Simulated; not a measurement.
C₆H₈CuP

Input

```
crystal:
  periodic: [false, false, false]
  atoms:
    - {symbol: Cu, position_ang: [-0.008358, -0.018566, 1.776378]}
    - {symbol: P, position_ang: [-0.016948, -0.058147, 3.961276]}
    - {symbol: H, position_ang: [-0.955561, -0.874477, 4.651338]}
    - {symbol: H, position_ang: [-0.242166, 1.135274, 4.702493]}
    - {symbol: H, position_ang: [1.142851, -0.486993, 4.664335]}
    - {symbol: C, position_ang: [0.000435, 0.006910, -0.119581]}
    - {symbol: C, position_ang: [-1.192422, -0.072732, -0.873752]}
    - {symbol: C, position_ang: [-1.193915, -0.056042, -2.273601]}
    - {symbol: C, position_ang: [0.012110, 0.041990, -2.974519]}
    - {symbol: C, position_ang: [1.212336, 0.122757, -2.261530]}
    - {symbol: C, position_ang: [1.199411, 0.105028, -0.861755]}
    - {symbol: H, position_ang: [-2.159486, -0.150797, -0.361017]}
    - {symbol: H, position_ang: [-2.140667, -0.119863, -2.821467]}
    - {symbol: H, position_ang: [0.016608, 0.055349, -4.069296]}
    - {symbol: H, position_ang: [2.163526, 0.199911, -2.799913]}
    - {symbol: H, position_ang: [2.162245, 0.170378, -0.339386]}
basis:
  gaussian: {orbitals: def2-TZVP, initial_orbitals: start.molden}
hamiltonian: {xc: pbe0, dispersion: d4}
scf: {omitted_lower_state_checks: [starts]}
output: {forces: true, orbitals: {seedname: orbitals}}
```

Run with:

```sh
dft run in.yaml --threads 4 --pin off --events-out ev --progress --plain --max-ram 4787MiB
```

Geometry: r2SCAN-D4/def2-SVP; not at a stationary point (largest force 0.7 eV/Å).

Level of theory: RKS PBE0-D4/def2-TZVP.

### What can the converged electron density and electron localisation function tell about the bonding?

C–C (1.40 Å): ρ is about 2.1 e/Å³ halfway; the ELF peaks at about 0.95 between the atoms; a covalent bond.
C–Cu (1.90 Å): ρ at the midpoint is about 0.87 e/Å³; the ELF peaks at about 0.90 in the valence shell of C, 0.7 Å from its nucleus, and is about 0.40 at the midpoint.
Cu–P (2.19 Å): ρ at the midpoint is about 0.64 e/Å³; the ELF peaks at about 0.90 between the atoms.
C–H (1.09 Å): the density is about 2 e/Å³ at the midpoint; the ELF climbs to about 1 towards the hydrogen, as it does in any bond to H; a covalent bond by its length.

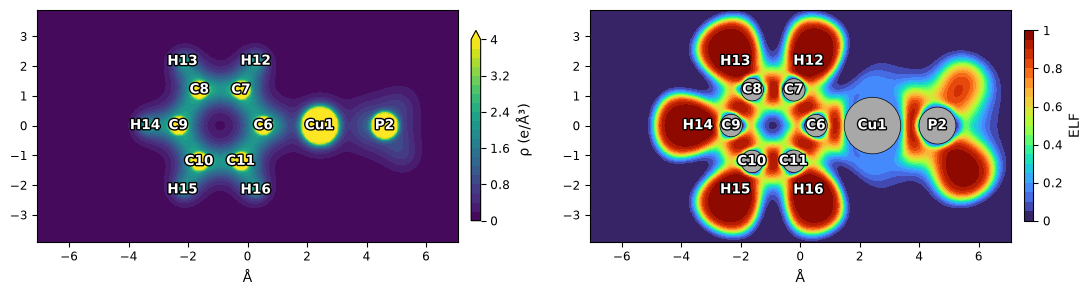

Computed electron density and electron localisation function on the plane of atoms C9, C10 and H15, in this order. Grey discs cover the atomic cores in the ELF map. 

Timing: the PBE0-D4/def2-TZVP single point behind this (16 atoms in its input) took 11 s (wall time) on 4 threads of Intel Xeon at 2.8 GHz. The host was shared, so the time is rough. The program was a development build.
